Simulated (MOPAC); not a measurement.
Run report: ZnH₂O₂ (charge +1), geometry relaxation (part 1 of 2)

The run: geometry relaxation of ZnH₂O₂, charge +1, multiplicity 2. Method and program: PM6-D3H4X, unrestricted, dispersion D3H4X (MOPAC 23.2.5).

The geometry was optimised with PM6-D3H4X.

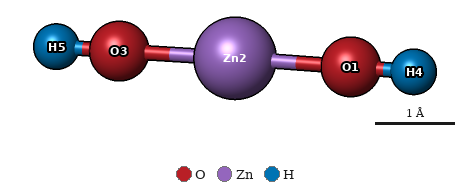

*The structure as given in the input (ball-and-stick view, seen at a tilt; atoms are numbered from 1 in the order of the input). Sticks mark near contacts.*

Bond lengths as drawn: H–O 0.86 Å and O–Zn 1.58 Å.

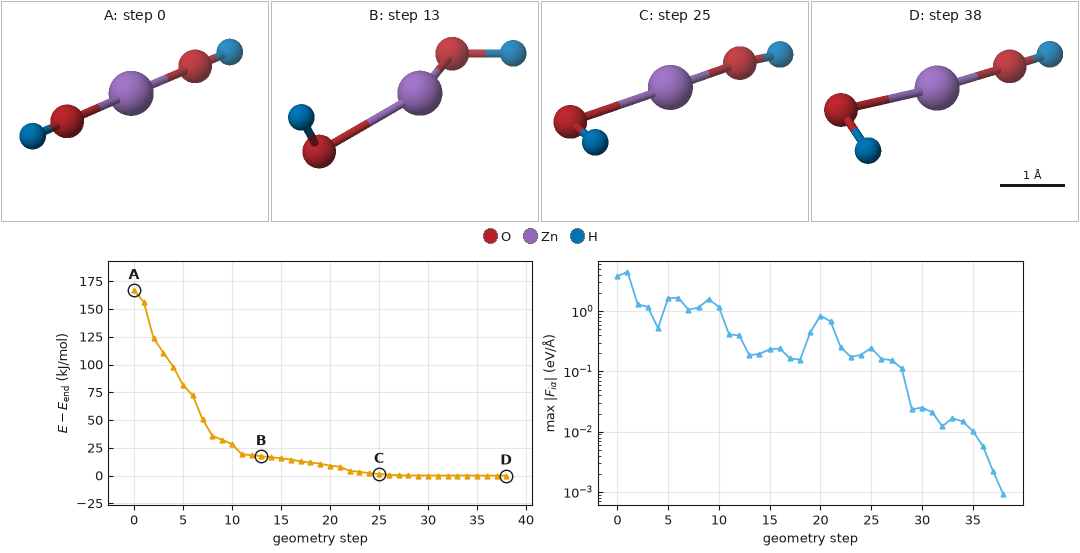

*Frames of the relaxation (ball-and-stick view, seen at a tilt) above the curves, on which the letters mark them (steps are counted from 0).*

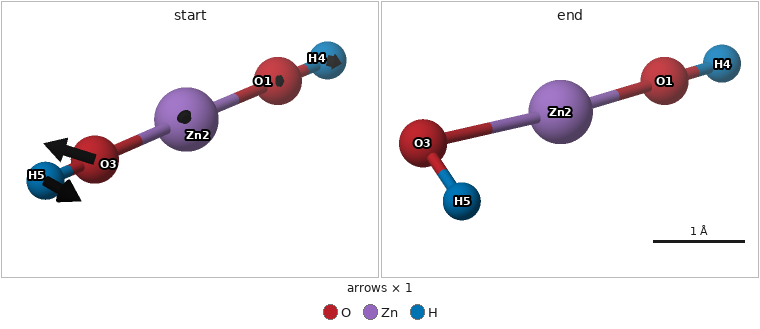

*Before (left) and after (right) the relaxation, at one scale (ball-and-stick view, seen at a tilt). The black arrows give the displacements, at true length.*

The atom that moves furthest after the best rigid fit is O3 (0.60 Å). Largest moves by element: O 0.60 Å, H 0.48 Å, Zn 0.15 Å. Distances before and after: Zn2–O3 1.581 → 2.005 Å, O3–H5 0.857 → 1.060 Å, O1–H4 0.857 → 0.891 Å, O1–Zn2 1.580 → 1.608 Å. Among the angles that change: Zn2–O3–H5 179.4° → 103.6°, O1–Zn2–O3 179.3° → 175.9°. Over 38 geometry steps the energy falls by 167.0 kJ/mol. The largest force component goes from 3.8 to 0.00092 eV/Å. (Atoms are counted from 1 in the order of the input.)

The input that produced these results follows, with the program's output.

The input (job.mop):
```
CYCLES=300 DISP CHARGE=1 GNORM=0.05 UHF PM6-D3H4X AUX(PRECISION=9) THREADS=1
H2O2Zn, PM6-D3H4X

O     -0.781219 +1    -0.207863 +1    -1.358221 +1
Zn     0.040554 +1    -0.168831 +1    -0.009287 +1
O      0.869486 +1    -0.112933 +1     1.335602 +1
H     -1.226644 +1    -0.225406 +1    -2.089849 +1
H      1.312880 +1    -0.088972 +1     2.068870 +1
```

Run as:
```bash
mopac job.mop
```

What the program printed:
```
MOPAC v23.2.5
PM6-D3H4X CALCULATION RESULTS

 *  PM6-D3H4   - CORRECT DISPERSION AND HYDROGEN BOND TERMS USING THE D3H4 METHOD
 *  UHF        - UNRESTRICTED HARTREE-FOCK CALCULATION
 *
 *
 *
 *                 CHARGE ON SYSTEM = +1
 *
 *
 *
 *  THREADS=1  - MULTI-THREADING NOT USED
 *  CYCLES=    - DO A MAXIMUM OF 300 STEPS
 *  GNORM      - EXIT WHEN GRADIENT NORM DROPS BELOW 0.050
 *  AUX        - OUTPUT AUXILIARY INFORMATION
 *  DISP       - PRINT DISPERSION AND HYDROGEN BOND ENERGIES
CYCLES=300 DISP CHARGE=1 GNORM=0.05 UHF PM6-D3H4X AUX(PRECISION=9) THREADS=1
 H2O2Zn, PM6-D3H4X

   ATOM   CHEMICAL          X               Y               Z
  NUMBER   SYMBOL      (ANGSTROMS)     (ANGSTROMS)     (ANGSTROMS)

     1       O         -0.78121900  *  -0.20786300  *  -1.35822100  *
     2      Zn          0.04055400  *  -0.16883100  *  -0.00928700  *
     3       O          0.86948600  *  -0.11293300  *   1.33560200  *
     4       H         -1.22664400  *  -0.22540600  *  -2.08984900  *
     5       H          1.31288000  *  -0.08897200  *   2.06887000  *

          CARTESIAN COORDINATES

    NO.       ATOM           X           Y           Z

     1         O         -0.7812     -0.2079     -1.3582
     2        Zn          0.0406     -0.1688     -0.0093
     3         O          0.8695     -0.1129      1.3356
     4         H         -1.2266     -0.2254     -2.0898
     5         H          1.3129     -0.0890      2.0689

           Empirical Formula: H2 O2 Zn  =     5 atoms

      MOLECULAR POINT GROUP   :   D2h

          UHF CALCULATION, NO. OF ALPHA ELECTRONS =    8
                           NO. OF BETA  ELECTRONS =    7

          Geometry optimization using EF

          DIAGONAL MATRIX USED AS START HESSIAN

 CYCLE:     1 TIME:   0.008 TIME LEFT:  2.00D  GRAD.:   131.796 HEAT:  223.8322
 CYCLE:     2 TIME:   0.004 TIME LEFT:  2.00D  GRAD.:   173.616 HEAT:  221.2810
 CYCLE:     3 TIME:   0.004 TIME LEFT:  2.00D  GRAD.:    43.386 HEAT:  213.4669
 CYCLE:     4 TIME:   0.000 TIME LEFT:  2.00D  GRAD.:    43.198 HEAT:  210.3989
 CYCLE:     5 TIME:   0.004 TIME LEFT:  2.00D  GRAD.:    19.832 HEAT:  207.3898
 CYCLE:     6 TIME:   0.004 TIME LEFT:  2.00D  GRAD.:    62.436 HEAT:  203.4142
 CYCLE:     7 TIME:   0.004 TIME LEFT:  2.00D  GRAD.:    70.706 HEAT:  201.1615
 CYCLE:     8 TIME:   0.000 TIME LEFT:  2.00D  GRAD.:    45.804 HEAT:  196.0419
 CYCLE:     9 TIME:   0.004 TIME LEFT:  2.00D  GRAD.:    52.894 HEAT:  192.4619
 CYCLE:    10 TIME:   0.004 TIME LEFT:  2.00D  GRAD.:    61.421 HEAT:  191.6198
 CYCLE:    11 TIME:   0.000 TIME LEFT:  2.00D  GRAD.:    54.987 HEAT:  190.7064
 CYCLE:    12 TIME:   0.004 TIME LEFT:  2.00D  GRAD.:    15.282 HEAT:  188.5264
 CYCLE:    13 TIME:   0.004 TIME LEFT:  2.00D  GRAD.:    14.673 HEAT:  188.3187
 CYCLE:    14 TIME:   0.000 TIME LEFT:  2.00D  GRAD.:     7.953 HEAT:  188.1010
 CYCLE:    15 TIME:   0.004 TIME LEFT:  2.00D  GRAD.:     6.168 HEAT:  187.8625
 CYCLE:    16 TIME:   0.004 TIME LEFT:  2.00D  GRAD.:     6.909 HEAT:  187.6507
 CYCLE:    17 TIME:   0.000 TIME LEFT:  2.00D  GRAD.:     6.848 HEAT:  187.3817
 CYCLE:    18 TIME:   0.004 TIME LEFT:  2.00D  GRAD.:     7.795 HEAT:  186.9885
 CYCLE:    19 TIME:   0.000 TIME LEFT:  2.00D  GRAD.:     7.103 HEAT:  186.7385
 CYCLE:    20 TIME:   0.004 TIME LEFT:  2.00D  GRAD.:    20.448 HEAT:  186.4928
 CYCLE:    21 TIME:   0.004 TIME LEFT:  2.00D  GRAD.:    32.940 HEAT:  186.0477
 CYCLE:    22 TIME:   0.004 TIME LEFT:  2.00D  GRAD.:    36.638 HEAT:  185.8370
 CYCLE:    23 TIME:   0.000 TIME LEFT:  2.00D  GRAD.:    13.563 HEAT:  184.9523
 CYCLE:    24 TIME:   0.004 TIME LEFT:  2.00D  GRAD.:     8.813 HEAT:  184.7332
 CYCLE:    25 TIME:   0.000 TIME LEFT:  2.00D  GRAD.:     8.358 HEAT:  184.4510
 CYCLE:    26 TIME:   0.004 TIME LEFT:  2.00D  GRAD.:    10.535 HEAT:  184.2773
 CYCLE:    27 TIME:   0.000 TIME LEFT:  2.00D  GRAD.:     6.960 HEAT:  184.0995
 CYCLE:    28 TIME:   0.004 TIME LEFT:  2.00D  GRAD.:     5.228 HEAT:  184.0013
 CYCLE:    29 TIME:   0.000 TIME LEFT:  2.00D  GRAD.:     4.586 HEAT:  183.9510
 CYCLE:    30 TIME:   0.008 TIME LEFT:  2.00D  GRAD.:     0.914 HEAT:  183.9395
 CYCLE:    31 TIME:   0.004 TIME LEFT:  2.00D  GRAD.:     1.137 HEAT:  183.9384
 CYCLE:    32 TIME:   0.000 TIME LEFT:  2.00D  GRAD.:     0.833 HEAT:  183.9370
 CYCLE:    33 TIME:   0.004 TIME LEFT:  2.00D  GRAD.:     0.667 HEAT:  183.9355
 CYCLE:    34 TIME:   0.000 TIME LEFT:  2.00D  GRAD.:     0.644 HEAT:  183.9332
 CYCLE:    35 TIME:   0.004 TIME LEFT:  2.00D  GRAD.:     0.772 HEAT:  183.9292
 CYCLE:    36 TIME:   0.004 TIME LEFT:  2.00D  GRAD.:     0.525 HEAT:  183.9277
 CYCLE:    37 TIME:   0.004 TIME LEFT:  2.00D  GRAD.:     0.200 HEAT:  183.9273
 CYCLE:    38 TIME:   0.000 TIME LEFT:  2.00D  GRAD.:     0.077 HEAT:  183.9271
 CYCLE:    39 TIME:   0.004 TIME LEFT:  2.00D  GRAD.:     0.047 HEAT:  183.9271

     GRADIENT =  0.04703 IS LESS THAN CUTOFF =  0.05000

 -------------------------------------------------------------------------------
 CYCLES=300 DISP CHARGE=1 GNORM=0.05 UHF PM6-D3H4X AUX(PRECISION=9) THREADS=1
 H2O2Zn, PM6-D3H4X

     GEOMETRY OPTIMISED USING EIGENVECTOR FOLLOWING (EF).
     SCF FIELD WAS ACHIEVED

                              PM6-D3H4X CALCULATION

          FINAL HEAT OF FORMATION =        183.92708 KCAL/MOL =     769.55089 KJ/MOL

          TOTAL ENERGY            =     -14463.07923 KCAL/MOL = ELECTRONIC ENERGY + CORE-CORE REPULSION
          ENERGY OF ATOMS         =      14647.10227 KCAL/MOL
                              SUM =        184.02303 KCAL/MOL
          DISPERSION ENERGY       =         -0.09596 KCAL/MOL
                              SUM =        183.92708 KCAL/MOL = FINAL HEAT OF FORMATION

          TOTAL ENERGY            =       -627.17848 EV
          ELECTRONIC ENERGY       =      -1115.14162 EV
          CORE-CORE REPULSION     =        487.96315 EV
          COSMO AREA              =         79.77 SQUARE ANGSTROMS
          COSMO VOLUME            =         55.22 CUBIC ANGSTROMS

          GRADIENT NORM           =          0.04703          =       0.02103 PER ATOM
          IONIZATION POTENTIAL    =         17.645887 EV
          ALPHA SOMO LUMO (EV)    =        -17.844 -9.116
          BETA  SOMO LUMO (EV)    =        -17.646 -9.826
          NO. OF ALPHA ELECTRONS  =          8
          NO. OF BETA  ELECTRONS  =          7
          MOLECULAR WEIGHT        =         99.3946         POINT GROUP:  Cs

          MOLECULAR DIMENSIONS (Angstroms)

            Atom       Atom       Distance
            H     5    H     4     4.89770
            H     4    O     3     0.93748
           Zn     2    H     5     0.00031

          SCF CALCULATIONS        =         48

          WALL-CLOCK TIME         =      0.117 SECONDS
          COMPUTATION TIME        =      0.069 SECONDS

   ATOM   CHEMICAL          X               Y               Z
  NUMBER   SYMBOL      (ANGSTROMS)     (ANGSTROMS)     (ANGSTROMS)

     1       O         -0.87035361  *  -0.24866503  *  -1.42381176  *
     2      Zn          0.00877875  *  -0.15542449  *  -0.08107980  *
     3       O          1.17620657  *   0.06857985  *   1.53407084  *
     4       H         -1.35628583  *  -0.29851745  *  -2.16851520  *
     5       H          0.83153099  *  -0.68445971  *   2.19634295  *

                             CARTESIAN COORDINATES

   1    O       -0.870353607    -0.248665031    -1.423811756
   2   Zn        0.008778747    -0.155424491    -0.081079803
   3    O        1.176206568     0.068579848     1.534070841
   4    H       -1.356285830    -0.298517455    -2.168515202
   5    H        0.831530990    -0.684459708     2.196342949

           Empirical Formula: H2 O2 Zn  =     5 atoms

      MOLECULAR POINT GROUP   :   Cs

          ALPHA EIGENVALUES
 -41.66396 -33.79065 -25.23578 -24.19889 -23.88747 -22.69048 -17.86660 -17.84372
  -9.11633  -3.85593  -3.24116  -3.14174  -0.04567   2.28062

           BETA EIGENVALUES
 -36.03034 -33.75741 -24.22947 -23.42382 -20.56306 -17.65116 -17.64589  -9.82632
  -8.04407  -4.37132  -4.15468  -3.09642  -0.85777   2.27449

              NET ATOMIC CHARGES AND DIPOLE CONTRIBUTIONS

  ATOM NO.   TYPE          CHARGE      No. of ELECS.   s-Pop       p-Pop
    1          O          -0.579666        6.5797     1.43901     5.14066
    2         Zn           0.517351        1.4826     0.78452     0.69813
    3          O           0.336226        5.6638     1.89936     3.76441
    4          H           0.403820        0.5962     0.59618
    5          H           0.322269        0.6777     0.67773
 DIPOLE           X         Y         Z       TOTAL
 POINT-CHG.     2.762    -0.543     5.603     6.271
 HYBRID        -0.178    -0.177    -0.008     0.252
 SUM            2.584    -0.721     5.595     6.205

          ATOMIC ORBITAL ELECTRON POPULATIONS

     Atom    s        px        py        pz
    1  O   1.43901   1.73162   1.88896   1.52008
    2 Zn   0.78452   0.22014   0.11467   0.36332
    3  O   1.89936   1.21231   1.21244   1.33967
    4  H   0.59618
    5  H   0.67773

                    (SZ)    =    0.500000
                    (S**2)  =    0.820052

          ATOMIC ORBITAL SPIN POPULATIONS

    Atom   Total    s     px     py     pz
         Atomic
    1  O  0.0713  0.013  0.021  0.021  0.016
    2 Zn -0.2733 -0.144 -0.040 -0.019 -0.071
    3  O  1.3099  0.017  0.537  0.477  0.279
    4  H -0.0030 -0.003
    5  H -0.1048 -0.105

 *                    *
 * JOB ENDED NORMALLY *
 *                    *

 TOTAL JOB TIME:             0.12 SECONDS

 == MOPAC DONE ==
```

Trajectory as extended XYZ (Å, eV, eV/Å), 39 frames, from step=0 to step=38:
```
5
Properties=species:S:1:pos:R:3:forces:R:3 step=0 energy=9.70628
O    -0.7812   -0.2079   -1.3582    0.2400  -0.0006   0.4075
Zn    0.0406   -0.1688   -0.0093   -2.3130  -0.1329  -3.7717
O     0.8695   -0.1129    1.3356    1.2820   0.0982   2.0399
H    -1.2266   -0.2254   -2.0898   -0.4881  -0.0257  -0.8001
H     1.3129   -0.0890    2.0689    1.2791   0.0611   2.1244
5
Properties=species:S:1:pos:R:3:forces:R:3 step=1 energy=9.59565
O    -0.7716   -0.2111   -1.3322   -2.7830  -0.1535  -4.5428
Zn    0.0178   -0.1659   -0.0523    2.3849   0.1356   3.8774
O     0.9016   -0.1155    1.3880   -0.5912  -0.0455  -1.0604
H    -1.2298   -0.2276   -2.1049   -0.2329  -0.0182  -0.3649
H     1.3332   -0.0871    2.1178    1.2222   0.0817   2.0907
5
Properties=species:S:1:pos:R:3:forces:R:3 step=2 energy=9.25680
O    -0.8015   -0.2093   -1.3844   -0.3940  -0.0248  -0.6471
Zn    0.0228   -0.1688   -0.0405    0.0051  -0.0224   0.0339
O     0.9175   -0.1121    1.4021    0.1305   0.0681   0.0482
H    -1.2400   -0.2284   -2.1173   -0.4521  -0.0224  -0.7348
H     1.3592   -0.0839    2.1870    0.7106   0.0015   1.2999
5
Properties=species:S:1:pos:R:3:forces:R:3 step=3 energy=9.12376
O    -0.8128   -0.2120   -1.4022   -0.5436  -0.0208  -0.9233
Zn    0.0143   -0.1692   -0.0422   -0.1323  -0.0996  -0.1148
O     0.9429   -0.1083    1.4091    0.8562   0.2690   1.1855
H    -1.2592   -0.2248   -2.1778    0.0150  -0.0031   0.0655
H     1.3903   -0.0887    2.3043   -0.1954  -0.1456  -0.2128
5
Properties=species:S:1:pos:R:3:forces:R:3 step=4 energy=8.99327
O    -0.8221   -0.2553   -1.4918    0.0382   0.0729   0.1617
Zn   -0.0254   -0.1443   -0.0421   -0.1308  -0.2463  -0.0846
O     1.0335   -0.1114    1.4876    0.3482   0.5241  -0.0996
H    -1.2988   -0.1941   -2.2137   -0.0955  -0.0266  -0.1825
H     1.4250   -0.1351    2.3835   -0.1601  -0.3242   0.2050
5
Properties=species:S:1:pos:R:3:forces:R:3 step=5 energy=8.82087
O    -0.7423   -0.4176   -1.5660   -0.4798   0.0337  -0.7983
Zn   -0.0992   -0.0563   -0.0083   -0.6120  -0.2130   0.0393
O     1.1271   -0.1048    1.4742    1.6443   0.5721   0.6906
H    -1.3832   -0.0349   -2.2041    0.5257  -0.1372   0.7439
H     1.4136   -0.3825    2.4513   -1.0782  -0.2555  -0.6754
5
Properties=species:S:1:pos:R:3:forces:R:3 step=6 energy=8.72319
O    -0.7537   -0.4308   -1.6143    0.7034  -0.5191   0.5288
Zn   -0.1214   -0.0462   -0.0085   -0.2443  -0.1866   0.4035
O     1.1867   -0.1107    1.5204    0.9613   0.8809  -1.6790
H    -1.3500   -0.0432   -2.1583   -0.6781   0.4950  -0.5202
H     1.3676   -0.3794    2.4155   -0.7423  -0.6701   1.2670
5
Properties=species:S:1:pos:R:3:forces:R:3 step=7 energy=8.50118
O    -0.7362   -0.4675   -1.6365    0.3764  -0.4295   0.0962
Zn   -0.1469   -0.0271    0.0011   -0.1468  -0.1757   0.5318
O     1.2329   -0.1042    1.5143    1.0583   0.6296  -0.6639
H    -1.3617   -0.0054   -2.1684   -0.3447   0.3552  -0.1199
H     1.3299   -0.4506    2.4604   -0.9432  -0.3797   0.1557
5
Properties=species:S:1:pos:R:3:forces:R:3 step=8 energy=8.34594
O    -0.6851   -0.5562   -1.6855   -0.7721   0.8166  -0.3729
Zn   -0.2038    0.0207    0.0335    0.3390  -0.3121   0.4579
O     1.3259   -0.1030    1.4944    0.2094  -0.1220   0.5438
H    -1.3738    0.0821   -2.1584    0.7431  -0.7301   0.5249
H     1.2268   -0.5748    2.4645   -0.5194   0.3477  -1.1537
```
